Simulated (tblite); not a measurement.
**Polarizability calculation, with input and output: CH3ClNOSbSi**

System: CH3ClNOSbSi.
Method: IPEA1-xTB, R-SCC, ALPB solvent ether (tblite 0.8.0).

The geometry: force field.

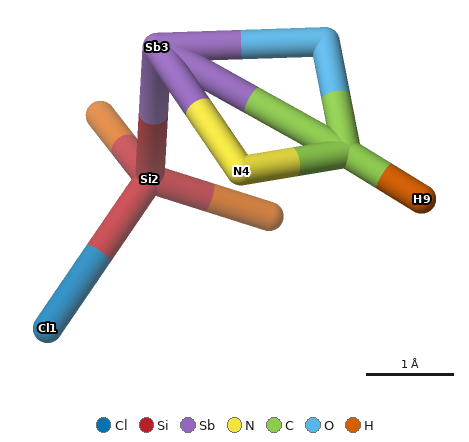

*The input geometry (stick view, seen at a tilt; atoms are numbered from 1 in the order of the input). Sticks mark near contacts.*

## Input (xtb_job.py)
```python
import json
import numpy as np
from tblite.interface import Calculator
from tblite.library import ffi

symbols = ["Cl", "Si", "Sb", "N", "C", "O", "H", "H", "H"]
numbers = np.array([17, 14, 51, 7, 6, 8, 1, 1, 1])
positions = np.array([  # bohr
    [-1.135158, -4.154185, 3.620904],
    [-2.493683, -1.409358, 0.958658],
    [-0.279113, 2.735379, 1.657101],
    [3.275651, 1.230590, 0.795008],
    [2.936634, 1.268006, -1.744028],
    [0.777433, 2.993704, -1.854577],
    [-5.172747, -1.020263, 1.261581],
    [-1.875175, -2.288269, -1.619684],
    [4.133209, 0.557280, -3.107466],
])

def dipole(field):
    calc = Calculator("IPEA1-xTB", numbers, positions, charge=0, uhf=0)
    calc.set("verbosity", 0)
    calc.set("accuracy", 0.01)
    calc.add("alpb-solvation", "ether")
    calc.add("electric-field", ffi.new("double[3]", list(field)))
    return calc.singlepoint()

F = 0.001  # field step, atomic units
result = dipole([0.0, 0.0, 0.0])
alpha = np.array([(dipole(F * v).get('dipole') - dipole(-F * v).get('dipole')) / (2 * F) for v in np.eye(3)])
print(f"E = {result.get('energy'):.8f} Eh")
print("polarizability tensor (bohr^3)")
for row in alpha:
    print("".join(f"{v:12.4f}" for v in row))
w = np.linalg.eigvalsh((alpha + alpha.T) / 2)
print("principal values", np.round(w, 3), " isotropic %.3f" % w.mean())
out = {k: np.asarray(result.get(k)).tolist() for k in ("energy", "gradient", "charges", "dipole", "orbital-energies", "orbital-occupations")}
out.update(symbols=symbols, positions=(positions * 0.529177210903).tolist(), alpha=alpha.tolist())
json.dump(out, open("results.json", "w"))
```

Machine: 1 thread of Intel Xeon @ 2.90GHz (Ice Lake), 64 GiB of memory available, shared host.

Launched with:
```bash
python xtb_job.py
```

## Log
```
E = -21.41782810 Eh
polarizability tensor (bohr^3)
    123.5219      7.3355    -16.9884
      7.3351    113.1511     -8.9745
    -16.9879     -8.9746    110.4505
principal values [ 97.901 109.355 139.867]  isotropic 115.708
```

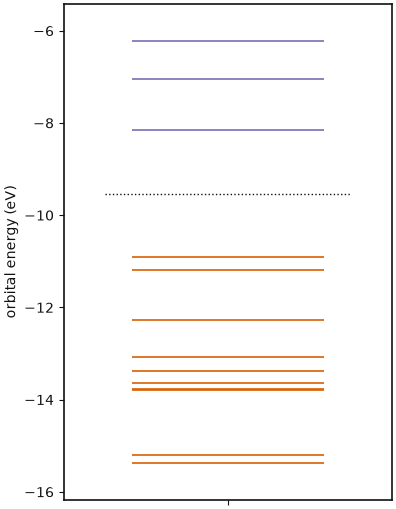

*Orbital energies near the frontier; the dotted line parts filled from empty levels, and levels within 0.02 eV of each other stand side by side.*

Highest filled −10.91 eV, lowest empty −8.16 eV, 2.75 eV apart.

## Results in brief

```tsv
quantity	value
outcome	converged
total energy	−21.417828 hartree
basis functions	48
largest force	12.055 eV/Å
HOMO	−10.91 eV
LUMO	−8.16 eV
dipole moment	3.91 D
peak memory	0.11 GiB
```

Cost: the tblite run behind this (9 atoms in its input) took 0.2 s of wall time on one thread of Intel Xeon Platinum 8375C (Ice Lake). The machine was shared with other jobs, which can slow a run.
